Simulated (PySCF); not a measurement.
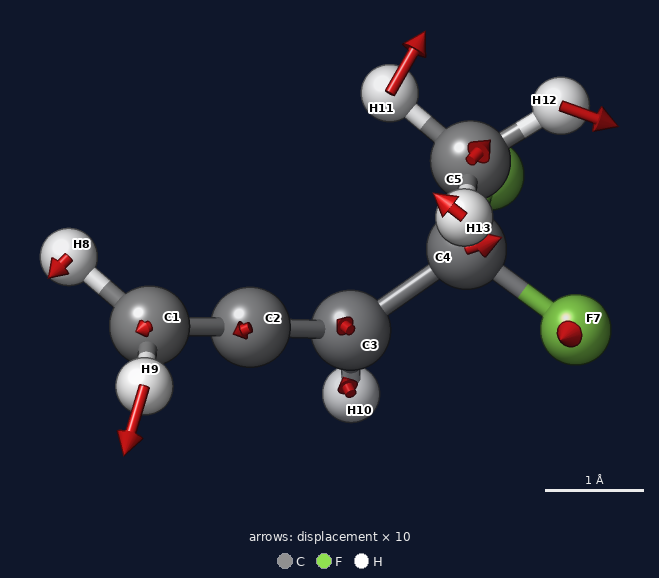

A relaxation of C5H6F2. The starting structure is drawn; red arrows show the displacements, magnified 10 times. The two geometries are superimposed by the best rigid fit.

Style: ball-and-stick. Shown from a free direction.

The start comes from GFN2-xTB. Its atoms were then displaced at random by about 0.01 Å.

Theory: PBE0-D3(BJ)/def2-SVP geometry optimisation, gas phase in PySCF. 

Question: Atoms of which element are displaced furthest, and by how much?

Answer: Hydrogen: up to 0.078 Å, against 0.042 Å for carbon.

Question: What did the optimiser do to the structure, and how much energy did it gain?

Answer: An H atom moves most after the best rigid fit: 0.078 Å. Largest moves by element: H 0.078 Å, C 0.042 Å, F 0.041 Å. Among the contacts that change: C–H 1.046 → 1.095 Å, C–C 1.457 → 1.504 Å, C–F 1.392 → 1.365 Å, C–C 1.529 → 1.504 Å. Among the angles between lasting bonds that change: C–C–F 111.2° → 107.9°, F–C–F 102.6° → 105.5°, C–C–H 107.5° → 110.2°. After 11 geometry steps the energy has fallen by 0.152 eV. The run took 94 s on 1 thread of Arm Neoverse V1 (shared host).
